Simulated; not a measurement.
# SiH2F2: molecular dynamics (part 1 of 4)

- system: SiH2F2
- method: RKS r2SCANh-D4/def2-SVP

It belongs to a series of runs on one base structure; here: dynamics from the start. Figures and captions count atoms from 1; the log counts them from 0 in places.

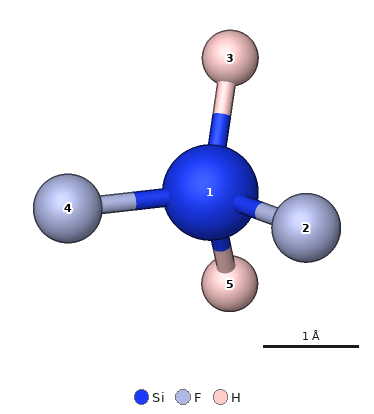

Fig. 1: The starting structure (ball-and-stick view, seen at a tilt; atoms are numbered from 1 in the order of the input). Bond lengths as drawn: F–Si 1.61 Å and H–Si 1.48 Å.

## Input
```yaml
crystal:
  periodic: [false, false, false]
  atoms:
    - { symbol: Si, position_ang: [0.012753, -0.021595, -0.017334] }
    - { symbol: F, position_ang: [-6.8e-05, 0.000301, 1.591591] }
    - { symbol: H, position_ang: [1.414643, 0.035151, -0.478014] }
    - { symbol: F, position_ang: [-0.749856, 1.299385, -0.529889] }
    - { symbol: H, position_ang: [-0.737272, -1.207242, -0.478254] }
basis:
  gaussian: { orbitals: def2-SVP }
hamiltonian:
  xc: r2scanh
  dispersion: d4
md:
  timestep: 1.0
  n_steps: 150
  ensemble: nvt_nose_hoover
  temperature: 1000.0
  initial_velocities: maxwell_boltzmann
  seed: 244842
  nose_hoover: { tau: 100.0, chain_length: 3 }
```

Run on 1 thread of Arm Neoverse V1, 24 GiB of memory available, shared host.

Launched with:
```bash
dft run input.yaml --threads 1 --pin off --max-ram 2048MiB --backend cpu --events-out ev --progress --plain --runs-dir out
```

## Output
```
Engine: dft, aarch64-unknown-linux-gnu
Functional definition: r2SCANh
  parameter a = 0.1
  parameter k0 = 0.174
  parameter k1 = 0.065
  parameter a1 = 4.9479
  exchange = (1 - a)*r2scan_x(k0 = k0, k1 = k1, a1 = a1) + a*exact_x
  correlation = r2scan_c
553 factors; integrals over basis functions are off by at most 4.5e-4 eV
mean field evaluation 1: about -13334.6519 eV, gradient 3.8e1 eV
mean field evaluation 2: about -13331.6609 eV, gradient 5.8e1 eV
mean field evaluation 4: about -13336.7111 eV, gradient 2.1e-1 eV
mean field evaluation 8: about -13336.7131 eV, gradient 4.8e-3 eV
mean field -13336.71310711 eV, -490.1151667374 hartree, gradient 7.7e-6 eV, S^2 0.000000; 0 other end points of the search recorded, 0 dependent functions left out
the calculation of the forces begins
reference -13336.71311341 eV, -490.1151669688 hartree; 17, 17 occupied and 39, 39 virtual orbitals, 553 factors
md step     0: t =     0.00 fs  T =  1000.0 K  F+E_penalty+E_count = -13336.72662661 eV  E_kin = 0.387780 eV  conserved = -13336.33884662 eV  (22 SCF iters)
these checks for a lower state are left out or cut short: starts, cluster_reference, orbital_swaps, neighbouring_geometries, increment
553 factors; integrals over basis functions are off by at most 4.5e-4 eV
mean field evaluation 16: about -13336.6980 eV, gradient 5.3e-3 eV
mean field -13336.69991299 eV, -490.1146818624 hartree, gradient 3.3e-5 eV, S^2 0.000000; 0 other end points of the search recorded, 0 dependent functions left out
the calculation of the forces begins
reference -13336.69991927 eV, -490.1146820935 hartree; 17, 17 occupied and 39, 39 virtual orbitals, 553 factors
md step     1: t =     1.00 fs  T =   966.7 K  F+E_penalty+E_count = -13336.71345938 eV  E_kin = 0.374867 eV  conserved = -13336.33859309 eV  (22 SCF iters, 3 dispersion substeps)
[... from here on the SCF iterations and repeated set-up lines of each step are left out, up to the last step ...]
md step     2: t =     2.00 fs  T =   875.8 K  F+E_penalty+E_count = -13336.67762867 eV  E_kin = 0.339604 eV  conserved = -13336.33802850 eV  (22 SCF iters, 3 dispersion substeps)
md step     3: t =     3.00 fs  T =   748.8 K  F+E_penalty+E_count = -13336.62778025 eV  E_kin = 0.290388 eV  conserved = -13336.33740657 eV  (22 SCF iters, 3 dispersion substeps)
md step     4: t =     4.00 fs  T =   610.2 K  F+E_penalty+E_count = -13336.57353953 eV  E_kin = 0.236636 eV  conserved = -13336.33694007 eV  (22 SCF iters, 3 dispersion substeps)
md step     5: t =     5.00 fs  T =   478.3 K  F+E_penalty+E_count = -13336.52215224 eV  E_kin = 0.185493 eV  conserved = -13336.33672918 eV  (22 SCF iters, 3 dispersion substeps)
md step     6: t =     6.00 fs  T =   361.7 K  F+E_penalty+E_count = -13336.47687612 eV  E_kin = 0.140241 eV  conserved = -13336.33674792 eV  (22 SCF iters, 3 dispersion substeps)
md step     7: t =     7.00 fs  T =   259.8 K  F+E_penalty+E_count = -13336.43743608 eV  E_kin = 0.100745 eV  conserved = -13336.33685078 eV  (22 SCF iters, 3 dispersion substeps)
md step     8: t =     8.00 fs  T =   169.6 K  F+E_penalty+E_count = -13336.40237933 eV  E_kin = 0.065761 eV  conserved = -13336.33682239 eV  (22 SCF iters, 3 dispersion substeps)
md step     9: t =     9.00 fs  T =    93.3 K  F+E_penalty+E_count = -13336.37243249 eV  E_kin = 0.036167 eV  conserved = -13336.33650478 eV  (23 SCF iters, 3 dispersion substeps)
md step    10: t =    10.00 fs  T =    43.8 K  F+E_penalty+E_count = -13336.35272759 eV  E_kin = 0.016999 eV  conserved = -13336.33599156 eV  (24 SCF iters, 3 dispersion substeps)
md step    11: t =    11.00 fs  T =    40.7 K  F+E_penalty+E_count = -13336.35115233 eV  E_kin = 0.015775 eV  conserved = -13336.33565839 eV  (24 SCF iters, 3 dispersion substeps)
md step    12: t =    12.00 fs  T =    95.7 K  F+E_penalty+E_count = -13336.37266179 eV  E_kin = 0.037121 eV  conserved = -13336.33585550 eV  (23 SCF iters, 3 dispersion substeps)
md step    13: t =    13.00 fs  T =   201.3 K  F+E_penalty+E_count = -13336.41418210 eV  E_kin = 0.078058 eV  conserved = -13336.33652360 eV  (23 SCF iters, 3 dispersion substeps)
md step    14: t =    14.00 fs  T =   332.3 K  F+E_penalty+E_count = -13336.46551930 eV  E_kin = 0.128848 eV  conserved = -13336.33723900 eV  (22 SCF iters, 3 dispersion substeps)
md step    15: t =    15.00 fs  T =   461.1 K  F+E_penalty+E_count = -13336.51561628 eV  E_kin = 0.178822 eV  conserved = -13336.33763206 eV  (22 SCF iters, 3 dispersion substeps)
md step    16: t =    16.00 fs  T =   571.9 K  F+E_penalty+E_count = -13336.55819833 eV  E_kin = 0.221756 eV  conserved = -13336.33765371 eV  (22 SCF iters, 3 dispersion substeps)
md step    17: t =    17.00 fs  T =   662.6 K  F+E_penalty+E_count = -13336.59274756 eV  E_kin = 0.256930 eV  conserved = -13336.33749647 eV  (22 SCF iters, 3 dispersion substeps)
md step    18: t =    18.00 fs  T =   738.9 K  F+E_penalty+E_count = -13336.62169058 eV  E_kin = 0.286526 eV  conserved = -13336.33739268 eV  (22 SCF iters, 3 dispersion substeps)
md step    19: t =    19.00 fs  T =   804.9 K  F+E_penalty+E_count = -13336.64674717 eV  E_kin = 0.312107 eV  conserved = -13336.33749067 eV  (22 SCF iters, 3 dispersion substeps)
md step    20: t =    20.00 fs  T =   856.8 K  F+E_penalty+E_count = -13336.66651915 eV  E_kin = 0.332244 eV  conserved = -13336.33780964 eV  (22 SCF iters, 3 dispersion substeps)
md step    21: t =    21.00 fs  T =   882.4 K  F+E_penalty+E_count = -13336.67615423 eV  E_kin = 0.342183 eV  conserved = -13336.33823272 eV  (22 SCF iters, 3 dispersion substeps)
md step    22: t =    22.00 fs  T =   865.8 K  F+E_penalty+E_count = -13336.66924065 eV  E_kin = 0.335721 eV  conserved = -13336.33852148 eV  (22 SCF iters, 3 dispersion substeps)
md step    23: t =    23.00 fs  T =   796.5 K  F+E_penalty+E_count = -13336.64156643 eV  E_kin = 0.308872 eV  conserved = -13336.33841109 eV  (22 SCF iters, 3 dispersion substeps)
md step    24: t =    24.00 fs  T =   680.1 K  F+E_penalty+E_count = -13336.59516110 eV  E_kin = 0.263725 eV  conserved = -13336.33780020 eV  (23 SCF iters, 3 dispersion substeps)
md step    25: t =    25.00 fs  T =   540.6 K  F+E_penalty+E_count = -13336.53963745 eV  E_kin = 0.209616 eV  conserved = -13336.33693740 eV  (22 SCF iters, 3 dispersion substeps)
md step    26: t =    26.00 fs  T =   410.9 K  F+E_penalty+E_count = -13336.48829820 eV  E_kin = 0.159347 eV  conserved = -13336.33631513 eV  (22 SCF iters, 3 dispersion substeps)
md step    27: t =    27.00 fs  T =   315.5 K  F+E_penalty+E_count = -13336.45084171 eV  E_kin = 0.122339 eV  conserved = -13336.33622553 eV  (22 SCF iters, 3 dispersion substeps)
md step    28: t =    28.00 fs  T =   259.3 K  F+E_penalty+E_count = -13336.42902230 eV  E_kin = 0.100554 eV  conserved = -13336.33649137 eV  (22 SCF iters, 3 dispersion substeps)
md step    29: t =    29.00 fs  T =   233.8 K  F+E_penalty+E_count = -13336.41908663 eV  E_kin = 0.090662 eV  conserved = -13336.33672034 eV  (22 SCF iters, 3 dispersion substeps)
md step    30: t =    30.00 fs  T =   230.5 K  F+E_penalty+E_count = -13336.41753117 eV  E_kin = 0.089392 eV  conserved = -13336.33670648 eV  (22 SCF iters, 3 dispersion substeps)
md step    31: t =    31.00 fs  T =   249.4 K  F+E_penalty+E_count = -13336.42436576 eV  E_kin = 0.096696 eV  conserved = -13336.33653213 eV  (22 SCF iters, 3 dispersion substeps)
md step    32: t =    32.00 fs  T =   296.3 K  F+E_penalty+E_count = -13336.44209153 eV  E_kin = 0.114900 eV  conserved = -13336.33640729 eV  (22 SCF iters, 3 dispersion substeps)
md step    33: t =    33.00 fs  T =   375.7 K  F+E_penalty+E_count = -13336.47251336 eV  E_kin = 0.145677 eV  conserved = -13336.33650668 eV  (22 SCF iters, 3 dispersion substeps)
md step    34: t =    34.00 fs  T =   483.1 K  F+E_penalty+E_count = -13336.51394834 eV  E_kin = 0.187332 eV  conserved = -13336.33689037 eV  (22 SCF iters, 3 dispersion substeps)
md step    35: t =    35.00 fs  T =   602.9 K  F+E_penalty+E_count = -13336.56020123 eV  E_kin = 0.233775 eV  conserved = -13336.33748659 eV  (22 SCF iters, 3 dispersion substeps)
md step    36: t =    36.00 fs  T =   710.8 K  F+E_penalty+E_count = -13336.60168845 eV  E_kin = 0.275624 eV  conserved = -13336.33809981 eV  (23 SCF iters, 3 dispersion substeps)
md step    37: t =    37.00 fs  T =   782.1 K  F+E_penalty+E_count = -13336.62857153 eV  E_kin = 0.303280 eV  conserved = -13336.33845637 eV  (22 SCF iters, 3 dispersion substeps)
md step    38: t =    38.00 fs  T =   802.3 K  F+E_penalty+E_count = -13336.63506702 eV  E_kin = 0.311117 eV  conserved = -13336.33833002 eV  (22 SCF iters, 3 dispersion substeps)
md step    39: t =    39.00 fs  T =   775.3 K  F+E_penalty+E_count = -13336.62279683 eV  E_kin = 0.300646 eV  conserved = -13336.33775865 eV  (24 SCF iters, 3 dispersion substeps)
md step    40: t =    40.00 fs  T =   721.3 K  F+E_penalty+E_count = -13336.60005200 eV  E_kin = 0.279716 eV  conserved = -13336.33712474 eV  (22 SCF iters, 3 dispersion substeps)
md step    41: t =    41.00 fs  T =   663.0 K  F+E_penalty+E_count = -13336.57605579 eV  E_kin = 0.257089 eV  conserved = -13336.33686715 eV  (23 SCF iters, 3 dispersion substeps)
md step    42: t =    42.00 fs  T =   609.8 K  F+E_penalty+E_count = -13336.55456345 eV  E_kin = 0.236465 eV  conserved = -13336.33704172 eV  (24 SCF iters, 3 dispersion substeps)
md step    43: t =    43.00 fs  T =   556.0 K  F+E_penalty+E_count = -13336.53298354 eV  E_kin = 0.215607 eV  conserved = -13336.33729617 eV  (24 SCF iters, 3 dispersion substeps)
md step    44: t =    44.00 fs  T =   492.5 K  F+E_penalty+E_count = -13336.50742510 eV  E_kin = 0.190966 eV  conserved = -13336.33727892 eV  (23 SCF iters, 3 dispersion substeps)
md step    45: t =    45.00 fs  T =   419.4 K  F+E_penalty+E_count = -13336.47796206 eV  E_kin = 0.162644 eV  conserved = -13336.33694092 eV  (22 SCF iters, 3 dispersion substeps)
md step    46: t =    46.00 fs  T =   349.2 K  F+E_penalty+E_count = -13336.44958747 eV  E_kin = 0.135427 eV  conserved = -13336.33648049 eV  (22 SCF iters, 3 dispersion substeps)
md step    47: t =    47.00 fs  T =   299.5 K  F+E_penalty+E_count = -13336.42935930 eV  E_kin = 0.116150 eV  conserved = -13336.33613664 eV  (23 SCF iters, 3 dispersion substeps)
md step    48: t =    48.00 fs  T =   283.8 K  F+E_penalty+E_count = -13336.42264497 eV  E_kin = 0.110068 eV  conserved = -13336.33606836 eV  (22 SCF iters, 3 dispersion substeps)
md step    49: t =    49.00 fs  T =   305.1 K  F+E_penalty+E_count = -13336.43052965 eV  E_kin = 0.118300 eV  conserved = -13336.33630922 eV  (22 SCF iters, 3 dispersion substeps)
md step    50: t =    50.00 fs  T =   353.9 K  F+E_penalty+E_count = -13336.44922507 eV  E_kin = 0.137223 eV  conserved = -13336.33676104 eV  (22 SCF iters, 3 dispersion substeps)
md step    51: t =    51.00 fs  T =   412.6 K  F+E_penalty+E_count = -13336.47163846 eV  E_kin = 0.160003 eV  conserved = -13336.33720797 eV  (22 SCF iters, 3 dispersion substeps)
md step    52: t =    52.00 fs  T =   464.0 K  F+E_penalty+E_count = -13336.49079009 eV  E_kin = 0.179921 eV  conserved = -13336.33739471 eV  (23 SCF iters, 3 dispersion substeps)
md step    53: t =    53.00 fs  T =   500.6 K  F+E_penalty+E_count = -13336.50373012 eV  E_kin = 0.194129 eV  conserved = -13336.33720095 eV  (22 SCF iters, 3 dispersion substeps)
md step    54: t =    54.00 fs  T =   529.2 K  F+E_penalty+E_count = -13336.51323908 eV  E_kin = 0.205195 eV  conserved = -13336.33681516 eV  (23 SCF iters, 3 dispersion substeps)
md step    55: t =    55.00 fs  T =   563.0 K  F+E_penalty+E_count = -13336.52493265 eV  E_kin = 0.218332 eV  conserved = -13336.33663999 eV  (24 SCF iters, 3 dispersion substeps)
md step    56: t =    56.00 fs  T =   608.3 K  F+E_penalty+E_count = -13336.54136180 eV  E_kin = 0.235894 eV  conserved = -13336.33689334 eV  (22 SCF iters, 3 dispersion substeps)
md step    57: t =    57.00 fs  T =   656.0 K  F+E_penalty+E_count = -13336.55881596 eV  E_kin = 0.254398 eV  conserved = -13336.33736673 eV  (22 SCF iters, 3 dispersion substeps)
md step    58: t =    58.00 fs  T =   688.9 K  F+E_penalty+E_count = -13336.57023957 eV  E_kin = 0.267159 eV  conserved = -13336.33767427 eV  (23 SCF iters, 3 dispersion substeps)
md step    59: t =    59.00 fs  T =   695.2 K  F+E_penalty+E_count = -13336.57089270 eV  E_kin = 0.269572 eV  conserved = -13336.33763255 eV  (22 SCF iters, 3 dispersion substeps)
md step    60: t =    60.00 fs  T =   675.5 K  F+E_penalty+E_count = -13336.56126998 eV  E_kin = 0.261959 eV  conserved = -13336.33734831 eV  (23 SCF iters, 3 dispersion substeps)
md step    61: t =    61.00 fs  T =   640.6 K  F+E_penalty+E_count = -13336.54574615 eV  E_kin = 0.248423 eV  conserved = -13336.33704268 eV  (24 SCF iters, 3 dispersion substeps)
md step    62: t =    62.00 fs  T =   602.7 K  F+E_penalty+E_count = -13336.52925632 eV  E_kin = 0.233704 eV  conserved = -13336.33688466 eV  (22 SCF iters, 3 dispersion substeps)
md step    63: t =    63.00 fs  T =   568.7 K  F+E_penalty+E_count = -13336.51457287 eV  E_kin = 0.220523 eV  conserved = -13336.33692797 eV  (22 SCF iters, 3 dispersion substeps)
md step    64: t =    64.00 fs  T =   538.0 K  F+E_penalty+E_count = -13336.50135071 eV  E_kin = 0.208608 eV  conserved = -13336.33710700 eV  (22 SCF iters, 3 dispersion substeps)
md step    65: t =    65.00 fs  T =   504.6 K  F+E_penalty+E_count = -13336.48712534 eV  E_kin = 0.195663 eV  conserved = -13336.33725128 eV  (22 SCF iters, 3 dispersion substeps)
md step    66: t =    66.00 fs  T =   464.1 K  F+E_penalty+E_count = -13336.46999094 eV  E_kin = 0.179983 eV  conserved = -13336.33714682 eV  (22 SCF iters, 3 dispersion substeps)
md step    67: t =    67.00 fs  T =   421.6 K  F+E_penalty+E_count = -13336.45179108 eV  E_kin = 0.163482 eV  conserved = -13336.33670649 eV  (22 SCF iters, 3 dispersion substeps)
md step    68: t =    68.00 fs  T =   393.9 K  F+E_penalty+E_count = -13336.43930252 eV  E_kin = 0.152754 eV  conserved = -13336.33612853 eV  (22 SCF iters, 3 dispersion substeps)
md step    69: t =    69.00 fs  T =   402.5 K  F+E_penalty+E_count = -13336.44115053 eV  E_kin = 0.156071 eV  conserved = -13336.33583874 eV  (22 SCF iters, 3 dispersion substeps)
md step    70: t =    70.00 fs  T =   457.8 K  F+E_penalty+E_count = -13336.46156026 eV  E_kin = 0.177507 eV  conserved = -13336.33611195 eV  (22 SCF iters, 3 dispersion substeps)
md step    71: t =    71.00 fs  T =   549.8 K  F+E_penalty+E_count = -13336.49636722 eV  E_kin = 0.213200 eV  conserved = -13336.33677754 eV  (22 SCF iters, 3 dispersion substeps)
md step    72: t =    72.00 fs  T =   653.7 K  F+E_penalty+E_count = -13336.53540099 eV  E_kin = 0.253490 eV  conserved = -13336.33740377 eV  (22 SCF iters, 3 dispersion substeps)
md step    73: t =    73.00 fs  T =   744.7 K  F+E_penalty+E_count = -13336.56875583 eV  E_kin = 0.288767 eV  conserved = -13336.33769962 eV  (21 SCF iters, 3 dispersion substeps)
md step    74: t =    74.00 fs  T =   809.2 K  F+E_penalty+E_count = -13336.59125401 eV  E_kin = 0.313789 eV  conserved = -13336.33766638 eV  (22 SCF iters, 3 dispersion substeps)
md step    75: t =    75.00 fs  T =   846.0 K  F+E_penalty+E_count = -13336.60265186 eV  E_kin = 0.328055 eV  conserved = -13336.33747813 eV  (22 SCF iters, 3 dispersion substeps)
md step    76: t =    76.00 fs  T =   860.0 K  F+E_penalty+E_count = -13336.60512108 eV  E_kin = 0.333473 eV  conserved = -13336.33731407 eV  (22 SCF iters, 3 dispersion substeps)
md step    77: t =    77.00 fs  T =   855.4 K  F+E_penalty+E_count = -13336.60048940 eV  E_kin = 0.331708 eV  conserved = -13336.33726984 eV  (23 SCF iters, 3 dispersion substeps)
md step    78: t =    78.00 fs  T =   832.0 K  F+E_penalty+E_count = -13336.58869388 eV  E_kin = 0.322633 eV  conserved = -13336.33735009 eV  (23 SCF iters, 3 dispersion substeps)
md step    79: t =    79.00 fs  T =   784.8 K  F+E_penalty+E_count = -13336.56780441 eV  E_kin = 0.304347 eV  conserved = -13336.33745218 eV  (24 SCF iters, 3 dispersion substeps)
md step    80: t =    80.00 fs  T =   708.9 K  F+E_penalty+E_count = -13336.53577772 eV  E_kin = 0.274915 eV  conserved = -13336.33738260 eV  (23 SCF iters, 3 dispersion substeps)
md step    81: t =    81.00 fs  T =   606.7 K  F+E_penalty+E_count = -13336.49348373 eV  E_kin = 0.235272 eV  conserved = -13336.33698034 eV  (24 SCF iters, 3 dispersion substeps)
md step    82: t =    82.00 fs  T =   493.3 K  F+E_penalty+E_count = -13336.44696532 eV  E_kin = 0.191308 eV  conserved = -13336.33633149 eV  (22 SCF iters, 3 dispersion substeps)
md step    83: t =    83.00 fs  T =   392.9 K  F+E_penalty+E_count = -13336.40593794 eV  E_kin = 0.152358 eV  conserved = -13336.33581389 eV  (23 SCF iters, 3 dispersion substeps)
md step    84: t =    84.00 fs  T =   324.5 K  F+E_penalty+E_count = -13336.37809769 eV  E_kin = 0.125831 eV  conserved = -13336.33578552 eV  (23 SCF iters, 3 dispersion substeps)
md step    85: t =    85.00 fs  T =   289.8 K  F+E_penalty+E_count = -13336.36390576 eV  E_kin = 0.112366 eV  conserved = -13336.33617974 eV  (22 SCF iters, 3 dispersion substeps)
md step    86: t =    86.00 fs  T =   275.0 K  F+E_penalty+E_count = -13336.35751194 eV  E_kin = 0.106637 eV  conserved = -13336.33656594 eV  (22 SCF iters, 3 dispersion substeps)
md step    87: t =    87.00 fs  T =   265.9 K  F+E_penalty+E_count = -13336.35299054 eV  E_kin = 0.103103 eV  conserved = -13336.33660481 eV  (22 SCF iters, 3 dispersion substeps)
```

Time and hardware: the r2SCANh-D4/def2-SVP dynamics run behind this (5 atoms in its input) took 4.9 min (wall time) on one thread of Arm Neoverse V1. The machine was shared with other jobs. The program was a development build.
